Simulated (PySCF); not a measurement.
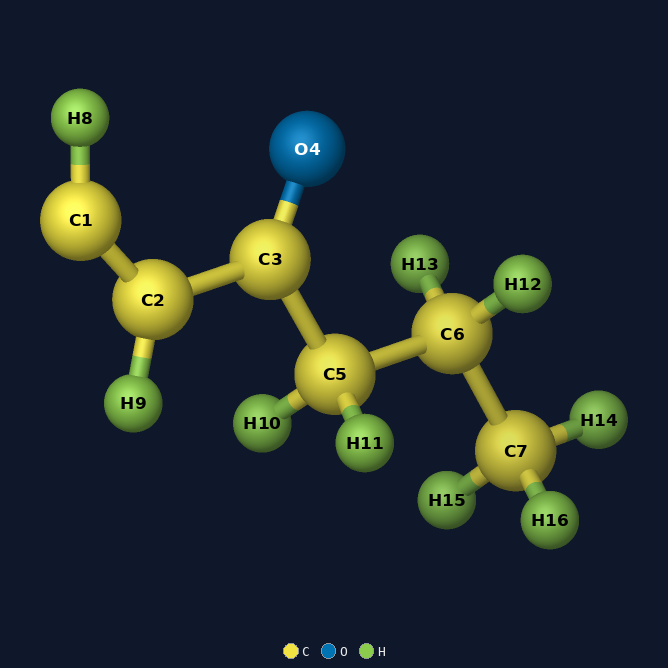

The species is neutral and a spin doublet. The geometry was computed by an optimisation with GFN2-xTB. No frequency run is at hand to confirm it as a minimum. Level of theory: UKS B3LYP, pcH-1 on C H O, non-relativistic (PySCF 2.14.0). Fermi-contact and spin-dipolar terms alone, no spin-orbit part.

### Which nucleus has the largest dipolar (anisotropic) hyperfine coupling?

13C at C1: principal values −82.4, −58.5, 140.9 MHz.

List the isotropic and dipolar parts for the nuclei with the largest dipolar parts, one of each equivalent set. Atoms whose distances differ by more than 0.02 Å in this geometry are listed apart.

```json
{"atom": "C1", "isotope": "13C", "a_iso (MHz)": "331.8", "dipolar part (MHz)": "−82.4, −58.5, 140.9"}
{"atom": "H8", "isotope": "1H", "a_iso (MHz)": "50.5", "dipolar part (MHz)": "−31.9, −8.4, 40.3"}
{"atom": "C2", "isotope": "13C", "a_iso (MHz)": "−20.2", "dipolar part (MHz)": "−19.7, 1.8, 17.9"}
{"atom": "C3", "isotope": "13C", "a_iso (MHz)": "72.0", "dipolar part (MHz)": "−9.3, −6.5, 15.7"}
{"atom": "H9", "isotope": "1H", "a_iso (MHz)": "111.7", "dipolar part (MHz)": "−6.6, −5.7, 12.3"}
{"atom": "O4", "isotope": "17O", "a_iso (MHz)": "1.5", "dipolar part (MHz)": "−6.6, −1.6, 8.2"}
{"atom": "C5", "isotope": "13C", "a_iso (MHz)": "7.9", "dipolar part (MHz)": "−2.5, −2.0, 4.4"}
{"atom": "H10", "isotope": "1H", "a_iso (MHz)": "−1.7", "dipolar part (MHz)": "−1.8, −0.6, 2.4"}
```

Cost: the PySCF run behind this (16 atoms in its input) needed 60 s of wall time on one thread of Arm Neoverse V2, with a peak memory of 1.1 GiB. The host was shared with other jobs, which can slow a run.
